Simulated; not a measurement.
# BPb3: which structure is lowest, part 3 of 3

Aim: relax 2 candidate structures of BPb3 by the same steps and rank them by energy.

DFT PBE, scalar-relativistic, plane waves, PAW. Earlier steps stand in the parts before.

### Step 9. Relaxing cell and atoms (candidate B)

Input file input.yaml:

```yaml
crystal:
  lattice:
    - [4.7527097823, 0.0, 0.0]
    - [0.0, 4.7527097823, 0.0]
    - [0.0, 0.0, 4.7527097823]
  atoms:
    - { symbol: B, position: [0.0, 0.0, 0.0] }
    - { symbol: Pb, position: [0.0, 0.5, 0.5] }
    - { symbol: Pb, position: [0.5, 0.0, 0.5] }
    - { symbol: Pb, position: [0.5, 0.5, 0.0] }
basis:
  ecutwfc: 420
kpoints:
  mp_grid: { grid: [10, 10, 10] }
hamiltonian:
  xc: pbe
scf:
  occupations: { method: gaussian, width: 0.1 }
output:
  forces: true
  stress: true
  eigenvalues: true
relax:
  adjacent_minimum: "off"
  f_tol: 0.01
  max_steps: 80
  cell: { stress_tol: 0.05 }
```

Started as:

```
$ dft run input.yaml --threads 1 --pin off --max-ram 2560MiB --backend cpu --events-out ev --progress --plain --runs-dir out
```

What it wrote:

```text
Warning: RAYON_NUM_THREADS=1 ignored (pool sized by the plan → 1); use --threads N
Engine: dft, aarch64-unknown-linux-gnu
Pseudopotentials: kind: paw
Pseudopotential: B, paw, valence charge 3, recommended cutoff 420 eV (normal), B.paw
Pseudopotential: Pb, paw, valence charge 14, recommended cutoff 420 eV (normal), Pb.paw
Functional definition: PBE
  parameter kappa = 0.804
  parameter beta = 0.06672455060314922
  exchange = pbe_x(kappa = kappa, mu = beta*pi^2/3)
  correlation = pbe_c(beta = beta)
Crystal: 4 atoms, lattice volume = 107.355 Å³
Basis set: ecut = 420 eV, 2103 PW (Γ), exchange–correlation on 64×64×64 points (8 copies of the dense FFT grid, shifted against one another)
Bands: 27, of which v1, the nominal top of the filled ones, is band 23 counted from 1 (22 counted from 0)
Symmetry: 48 space group operations
Space group: Pm-3m (ITA 221), of the structure as read, at distance tolerance 4.8e-5 Å
k-points: 56 of 1000
Non-local potential: B, projectors of the file, l = 0: 2, l = 1: 2, l = 2: 1
Non-local potential: Pb, projectors of the file, l = 0: 2, l = 1: 2, l = 2: 2, l = 3: 2
PAW form: soft (Blöchl's): semilocal exchange-correlation on the pseudo side does not see the compensation charge
PAW one-centre angular grid: B, 110 points (default); XC on 64 Gauss nodes
PAW one-centre angular grid: Pb, 590 points (default); XC on 64 Gauss nodes
Initial density: superposition of atomic densities (neutral atoms: chi_scale 0, normalization atom), corrected by the library's trained network
Initial wavefunctions: pseudopotential atomic-orbital guess
Functional: x = pbe(κ = 0.804, μ = 0.2195149727645171), c = pbe(β = 0.06672455060314922)
SCF iter   1: F=—  HF=-35871.300724 eV  |F-HF|=—  |Δ(HF+E_count)|=         —  Δρ=1.96e-3  dr2=1.67e-2  ethr=1.77e-3  ⟨swp⟩=6.8  Hψ=7177  notcnv=0
preconditioner: auto → Kerker (q_TF=auto, 2.360 Å⁻¹)  [metal: Δε(μ)=0.076 eV  Ē_g=14.728 eV  σ=0.100 eV  W_gap=0.39  n_scr=26 (ndim 8)  ℏωp=24.0 eV  f_vac=0.000  D(μ)=2.94/eV (n_scr^D=18)]
SCF iter   2: F=—  HF=-35871.298660 eV  |F-HF|=—  |Δ(HF+E_count)|=   2.06e-3  Δρ=9.59e-4  dr2=3.94e-3  ethr=3.72e-5  ⟨swp⟩=1.4  Hψ=2035  notcnv=0
SCF iter   3: F=—  HF=-35871.297849 eV  |F-HF|=—  |Δ(HF+E_count)|=   8.11e-4  Δρ=3.76e-4  dr2=5.33e-4  ethr=8.75e-6  ⟨swp⟩=1.8  Hψ=1594  notcnv=0
SCF iter   4: F=—  HF=-35871.297708 eV  |F-HF|=—  |Δ(HF+E_count)|=   1.40e-4  Δρ=8.88e-5  dr2=1.21e-5  ethr=1.18e-6  ⟨swp⟩=2.0  Hψ=1924  notcnv=0
SCF iter   5: F=—  HF=-35871.297696 eV  |F-HF|=—  |Δ(HF+E_count)|=   1.25e-5  Δρ=2.88e-5  dr2=9.22e-7  ethr=2.69e-8  ⟨swp⟩=2.4  Hψ=2518  notcnv=0
SCF iter   6: F=-35871.297696 eV  HF=-35871.297696 eV  |F-HF|=6.45e-9  |Δ(HF+E_count)|=   5.26e-7  Δρ=6.57e-6  dr2=4.37e-8  ethr=2.22e-10  ⟨swp⟩=7.1  Hψ=7374  notcnv=0
SCF 1 converged in 6 iterations: F = -35871.297696 eV  dr2 = 4.37e-8
relax step   1: F+E_penalty+E_count = -35871.29769623 eV  Δ(F+E_penalty+E_count) = +0.000e0 eV  max|allowed force component| = 1.070e-28 eV/Å  Δτ_max = 0.0000 Å  P = -0.579 GPa  Ω = 107.355 Å³  (6 SCF iters, dr2 threshold 1.00e-7 eV, accepted)
Crystal: 4 atoms, lattice volume = 105.287 Å³
Initial density: handed on by an earlier stage of this run
Initial wavefunctions: those handed on with the density
iter 1 solved again at ethr=4.20e-6 eV; its pass at ethr=3.10e-3 eV (dr2=1.89e-3 eV) is discarded
SCF iter   1: F=—  HF=-35871.300605 eV  |F-HF|=—  |Δ(HF+E_count)|=         —  Δρ=7.08e-4  dr2=1.82e-3  ethr=4.20e-6  ⟨swp⟩=2.5  Hψ=8879  notcnv=0
preconditioner: auto → Kerker (q_TF=auto, 2.368 Å⁻¹)  [metal: Δε(μ)=0.012 eV  Ē_g=14.791 eV  σ=0.100 eV  W_gap=0.07  n_scr=26 (ndim 8)  ℏωp=24.3 eV  f_vac=0.000  D(μ)=2.89/eV (n_scr^D=18)]
SCF iter   2: F=—  HF=-35871.300293 eV  |F-HF|=—  |Δ(HF+E_count)|=   3.12e-4  Δρ=2.29e-4  dr2=1.73e-4  ethr=4.05e-6  ⟨swp⟩=1.9  Hψ=1633  notcnv=0
SCF iter   3: F=—  HF=-35871.300247 eV  |F-HF|=—  |Δ(HF+E_count)|=   4.52e-5  Δρ=9.52e-5  dr2=1.01e-5  ethr=3.86e-7  ⟨swp⟩=2.0  Hψ=1676  notcnv=0
SCF iter   4: F=-35871.300248 eV  HF=-35871.300248 eV  |F-HF|=7.16e-8  |Δ(HF+E_count)|=   6.83e-7  Δρ=1.27e-5  dr2=1.77e-7  ethr=8.89e-10  ⟨swp⟩=5.4  Hψ=7499  notcnv=0
SCF 2 converged in 4 iterations: F = -35871.300248 eV  dr2 = 1.77e-7
relax step   2: F+E_penalty+E_count = -35871.30024811 eV  Δ(F+E_penalty+E_count) = -2.552e-3 eV  max|allowed force component| = 3.807e-29 eV/Å  Δτ_max = 0.0000 Å  P = +0.262 GPa  Ω = 105.287 Å³  energy of the carried Pulay correction = +4.068e-4 eV  (4 SCF iters, dr2 threshold 4.00e-7 eV, accepted)
Crystal: 4 atoms, lattice volume = 105.923 Å³
iter 1 solved again at ethr=4.52e-7 eV; its pass at ethr=3.10e-3 eV (dr2=2.03e-4 eV) is discarded
SCF iter   1: F=—  HF=-35871.300680 eV  |F-HF|=—  |Δ(HF+E_count)|=         —  Δρ=2.24e-4  dr2=1.81e-4  ethr=4.52e-7  ⟨swp⟩=3.0  Hψ=8779  notcnv=0
preconditioner: auto → Kerker (q_TF=auto, 2.366 Å⁻¹)  [metal: Δε(μ)=0.025 eV  Ē_g=14.796 eV  σ=0.100 eV  W_gap=0.14  n_scr=26 (ndim 8)  ℏωp=24.2 eV  f_vac=0.000  D(μ)=2.84/eV (n_scr^D=18)]
SCF iter   2: F=—  HF=-35871.300649 eV  |F-HF|=—  |Δ(HF+E_count)|=   3.05e-5  Δρ=7.09e-5  dr2=1.66e-5  ethr=4.03e-7  ⟨swp⟩=1.9  Hψ=1650  notcnv=0
SCF iter   3: F=—  HF=-35871.300627 eV  |F-HF|=—  |Δ(HF+E_count)|=   2.27e-5  Δρ=2.71e-5  dr2=8.09e-7  ethr=3.68e-8  ⟨swp⟩=2.0  Hψ=1660  notcnv=0
SCF iter   4: F=-35871.300627 eV  HF=-35871.300627 eV  |F-HF|=2.18e-11  |Δ(HF+E_count)|=   1.78e-8  Δρ=5.28e-6  dr2=2.49e-8  ethr=3.82e-10  ⟨swp⟩=6.5  Hψ=7045  notcnv=0
SCF 3 converged in 4 iterations: F = -35871.300627 eV  dr2 = 2.49e-8
relax step   3: F+E_penalty+E_count = -35871.30062676 eV  Δ(F+E_penalty+E_count) = -3.786e-4 eV  max|allowed force component| = 1.513e-28 eV/Å  Δτ_max = 0.0000 Å  P = -0.007 GPa  Ω = 105.923 Å³  energy of the carried Pulay correction = +2.808e-4 eV  (4 SCF iters, dr2 threshold 1.72e-7 eV, accepted)
Initial wavefunctions: pseudopotential atomic-orbital guess (no wavefunctions were taken with the density)
iter 1 solved again at ethr=4.56e-8 eV; its pass at ethr=3.10e-3 eV (dr2=2.05e-5 eV) is discarded
SCF iter   1: F=—  HF=-35871.300363 eV  |F-HF|=—  |Δ(HF+E_count)|=         —  Δρ=1.95e-5  dr2=8.52e-8  ethr=4.56e-8  ⟨swp⟩=3.8  Hψ=12006  notcnv=0
preconditioner: auto → Kerker (q_TF=auto, 2.366 Å⁻¹)  [metal: Δε(μ)=0.022 eV  Ē_g=14.791 eV  σ=0.100 eV  W_gap=0.13  n_scr=26 (ndim 8)  ℏωp=24.2 eV  f_vac=0.000  D(μ)=2.85/eV (n_scr^D=18)]
SCF iter   2: F=—  HF=-35871.300345 eV  |F-HF|=—  |Δ(HF+E_count)|=   1.72e-5  Δρ=1.03e-5  dr2=2.60e-8  ethr=1.89e-10  ⟨swp⟩=2.3  Hψ=2792  notcnv=0
SCF iter   3: F=—  HF=-35871.300346 eV  |F-HF|=—  |Δ(HF+E_count)|=   3.99e-8  Δρ=1.45e-6  dr2=1.91e-9  ethr=5.77e-11  ⟨swp⟩=2.4  Hψ=2316  notcnv=0
SCF iter   4: F=—  HF=-35871.300346 eV  |F-HF|=—  |Δ(HF+E_count)|=  6.33e-10  Δρ=3.92e-7  dr2=1.70e-10  ethr=4.24e-12  ⟨swp⟩=2.0  Hψ=1658  notcnv=0
SCF iter   5: F=-35871.300346 eV  HF=-35871.300346 eV  |F-HF|=2.18e-11  |Δ(HF+E_count)|=  4.37e-11  Δρ=1.06e-7  dr2=1.77e-11  ethr=1.00e-12  ⟨swp⟩=5.2  Hψ=5668  notcnv=0
SCF 4 converged in 5 iterations: F = -35871.300346 eV  dr2 = 1.77e-11
relax step   4: F+E_penalty+E_count = -35871.30034553 eV  Δ(F+E_penalty+E_count) = +2.812e-4 eV  max|allowed force component| = 2.019e-28 eV/Å  Δτ_max = 0.0000 Å  P = -0.008 GPa  Ω = 105.923 Å³  stress off target by 8.19e-3 GPa  SCF on the basis re-selected at this cell (its energy is not comparable with the rows above)  (5 SCF iters)
basis re-selected at this cell: Δ(F+E_penalty+E_count) = +2.812e-4 eV, ΔP = -0.001 GPa vs the last step (what re-selecting the basis moved, of the pressure what is left beyond the Pulay correction that the steps carried, after the strain that the cell walked since its last selection, with what the two solves' SCF thresholds leave and, on support functions, any second-order correction that the steps lacked; it is no measure of the basis error at this ecutwfc). This SCF's stress stands 8.19e-3 GPa from its target on what of the cell is left free (relax.cell.stress_tol is 5.00e-2 GPa) and its largest allowed force component is 2.02e-28 eV/Å (relax.f_tol is 1.00e-2 eV/Å): within both
SCF converged after 5 iterations
Free energy (F): -35871.300346 eV
Harris-Foulkes:  -35871.300346 eV  (|F-HF|=2.18e-11)
Internal energy: -35871.286093 eV  (E = F + TS)
E sigma→0 (E₀):  -35871.293219 eV
Entropy (-TS):   -0.014253 eV (-3.563 meV/atom)
Fermi energy:    9.774705 eV
--- Per-component energies (eV) ---
  E_band       = -142.325153
  E_kinetic    = 900.236040
  E_local      = -3344.743157  (includes V_loc(G=0)·N_el)
  E_nonlocal   = 1064.488641
  E_hartree    = 1336.848805
  E_xc         = -689.920758
  E_vxc        = -429.622141  (∫ρ·V_xc dr)
  E_paw        = -31294.868225  (= ΣΔE_a)
  E_vpaw       = -1006.382194  (= ΣTr[D̂ρ^β])
  E_aug_tail   = 0.000150  (compensation charges beyond the density's cutoff)
  E_ewald      = -3843.327588
  E_smearing   = -0.014253  (= −TS)
  E_closure    = -0.000000  (closes the sum)
  Σ components = -35871.300346   (vs F -35871.300346, Δ=0.00e0)
--- Forces (eV/Å), atoms counted from 1 ---
  atom   1  B      0.00000000     0.00000000    -0.00000000
  atom   2  Pb     0.00000000     0.00000000     0.00000000
  atom   3  Pb    -0.00000000     0.00000000    -0.00000000
  atom   4  Pb     0.00000000     0.00000000    -0.00000000
  max |Σ_I F_I| component: 1.35e-28 eV/Å
--- Stress (GPa, compression-positive) ---
       -0.008188      -0.000000      -0.000000
       -0.000000      -0.008188       0.000000
       -0.000000       0.000000      -0.008188
  P = ⅓ Tr σ = -0.0082 GPa (-0.082 kbar)
--- Band table (eV; the first three rows and the last of 56) ---
  k-point 0: bands = ["-7.5090", "-7.5090", "-7.5090", "-7.4856", "-7.3102", "-7.3102", "-7.1292", "-7.1292", "-7.1292", "-7.0706", "-7.0706", "-6.9609", "-6.9176", "-6.9176", "-6.9176", "-1.8719", "3.5853", "3.5853", "5.4846", "6.7885", "6.7885", "6.7885", "11.4961", "11.4961", "11.4961", "12.8072", "12.8072"]
  k-point 1: bands = ["-7.5071", "-7.4963", "-7.4963", "-7.4760", "-7.3087", "-7.3021", "-7.1311", "-7.1299", "-7.1299", "-7.0783", "-7.0704", "-6.9677", "-6.9332", "-6.9332", "-6.9176", "-1.8061", "3.2320", "3.6008", "5.3339", "6.8720", "6.8720", "7.3941", "11.3324", "11.4069", "11.4069", "12.4702", "12.6799"]
  k-point 2: bands = ["-7.5022", "-7.4592", "-7.4592", "-7.4490", "-7.3045", "-7.2792", "-7.1362", "-7.1322", "-7.1322", "-7.1006", "-7.0699", "-6.9875", "-6.9775", "-6.9775", "-6.9176", "-1.6099", "2.4440", "3.6425", "5.2402", "7.1190", "7.1190", "8.5696", "10.9627", "11.0060", "11.0060", "11.8107", "12.6047"]
  k-point 55: bands = ["-7.3981", "-7.3981", "-7.3981", "-7.3360", "-7.3360", "-7.3360", "-7.3219", "-7.1175", "-7.1175", "-7.1175", "-7.0798", "-7.0798", "-6.9573", "-6.9573", "-6.9573", "1.8021", "1.8021", "1.8021", "4.6630", "5.0703", "6.0533", "6.0533", "6.0533", "13.5596", "13.5596", "13.5596", "16.3496"]
--- Relaxed structure (3 steps of the walk, 3 accepted, 1 SCFs on fresh bases) ---
  F+E_penalty+E_count = -35871.30034553 eV   max|allowed force component| = 2.019e-28 eV/Å   (the final SCF, on the basis selected at the relaxed cell)
  cell:  # Å, volume = 105.9235 Å³
    - [4.731484563437533, -1.0833355937178202e-34, -9.62964972193618e-35]
    - [-4.4135894558874153e-35, 4.731484563437533, 0.0]
    - [-9.62964972193618e-35, 0.0, 4.731484563437533]
  atoms:
    - { symbol: B, position: [3.8834327108269724e-35, -1.4246288477241674e-36, -4.0100663861930295e-36] }
    - { symbol: Pb, position: [-8.442245023370782e-36, 0.49999999999999994, 0.49999999999999994] }
    - { symbol: Pb, position: [0.49999999999999994, -2.057797224469988e-36, 0.49999999999999994] }
    - { symbol: Pb, position: [0.49999999999999994, 0.49999999999999994, 2.110561255891088e-37] }
```

Wall time 38 s (1 thread of Arm Neoverse V1, shared host); peak memory 0.42 GiB.

Step by step:

```csv
step,E - E(step 1) (eV/cell),largest force component (eV/Å),pressure (GPa),volume (Å³)
1,0.0000,0.0000,-0.58,107.36
2,-0.0026,0.0000,0.26,105.29
3,-0.0029,0.0000,-0.01,105.92
4,-0.0027,0.0000,-0.01,105.92
```

Step 1 is the start. Step 4 repeats the geometry before it on a plane-wave basis chosen anew for that cell, so its energy need not be comparable with the rows above.

|  | before | after | change |
| --- | --- | --- | --- |
| a (Å) | 4.753 | 4.731 | -0.4 % |
| b (Å) | 4.753 | 4.731 | -0.4 % |
| c (Å) | 4.753 | 4.731 | -0.4 % |
| volume (Å³/atom) | 26.84 | 26.48 | -1.3 % |
| shortest distance (Å) | 3.361 | 3.346 | -0.4 % |
| space group (0.01 Å) | Pm-3m | Pm-3m | same |

The run keeps the 48 symmetry operations of the start, so it could not have lowered the symmetry.

### Step 10. Changing settings: occupations.method methfessel_paxton, occupations.width 0.005, eigensolver.kind davidson

Input file input.yaml:

```yaml
crystal:
  lattice:
    - [4.7314845634, 0.0, 0.0]
    - [0.0, 4.7314845634, 0.0]
    - [0.0, 0.0, 4.7314845634]
  atoms:
    - { symbol: B, position: [0.0, 0.0, 0.0] }
    - { symbol: Pb, position: [0.0, 0.5, 0.5] }
    - { symbol: Pb, position: [0.5, 0.0, 0.5] }
    - { symbol: Pb, position: [0.5, 0.5, 0.0] }
basis:
  ecutwfc: 420
kpoints:
  mp_grid: { grid: [10, 10, 10] }
hamiltonian:
  xc: pbe
scf:
  occupations: { method: methfessel_paxton, width: 0.005 }
  eigensolver: { kind: davidson }
output:
  forces: true
  eigenvalues: true
  stress: true
```

Started as:

```
$ dft run input.yaml --threads 1 --pin off --max-ram 2560MiB --backend cpu --events-out ev --progress --plain --runs-dir out
```

What it wrote, cut to the lines that bear on the results:

```text
Warning: RAYON_NUM_THREADS=1 ignored (pool sized by the plan → 1); use --threads N
[...]
Pseudopotentials: kind: paw
Pseudopotential: B, paw, valence charge 3, recommended cutoff 420 eV (normal), B.paw
Pseudopotential: Pb, paw, valence charge 14, recommended cutoff 420 eV (normal), Pb.paw
Functional definition: PBE
[...]
Crystal: 4 atoms, lattice volume = 105.923 Å³
[...]
  atom   1  B     -0.00000000     0.00000000     0.00000000
  atom   2  Pb     0.00000000     0.00000000     0.00000000
  atom   3  Pb    -0.00000000    -0.00000000     0.00000000
  atom   4  Pb     0.00000000     0.00000000     0.00000000
[...]
--- Stress (GPa, compression-positive) ---
       -0.001915       0.000000       0.000000
        0.000000      -0.001915       0.000000
        0.000000       0.000000      -0.001915
  P = ⅓ Tr σ = -0.0019 GPa (-0.019 kbar)
--- Band table (eV; the first three rows and the last of 56) ---
[... band rows left out ...]
[...]
```

It took 15 s on 1 thread of Arm Neoverse V1, shared host; peak memory 0.38 GiB.

```csv
run,ending,energy change,pressure (GPa),gap (eV),force (eV/Å),cycles,time
step 9,converged,0,0.0,0.00,0.00,-,38 s
variant,converged,+0.2 meV/atom (σ→0),0.0,0.00,0.00,7,15 s
```

Changing the smearing and solver hardly moves the energy: +0.2 meV/atom.

### Step 11. Results

What follows sums up all 3 parts.

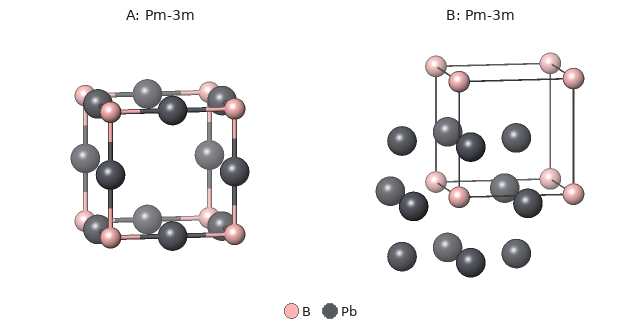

The relaxed structures, one cell each, at one scale.

Formation energies count from the elements, computed with the same settings in runs not shown here.

| candidate | start | space group at the end | atoms | volume (Å³/atom) | energy above the lowest (meV/atom) | gap on the mesh (eV) | formation energy (eV/atom) |
| --- | --- | --- | --- | --- | --- | --- | --- |
| A | ReO3 type (Pm-3m, No. 221) | Pm-3m | 4 | 33.88 | 0.0 | 0.00 | +0.888 |
| B | Cu3Au (L1_2) type (Pm-3m, No. 221) | Pm-3m | 4 | 26.48 | 76.7 | 0.00 | +0.965 |

**Reading.** The lowest is A, in Pm-3m; B follows 77 meV/atom higher. The ranking holds among these candidates alone. The lowest formation energy here, +0.89 eV/atom, is positive, so the elements lie lower than the structures tried; another structure of the compound can lie lower. Spin-orbit coupling is left out for Pb.
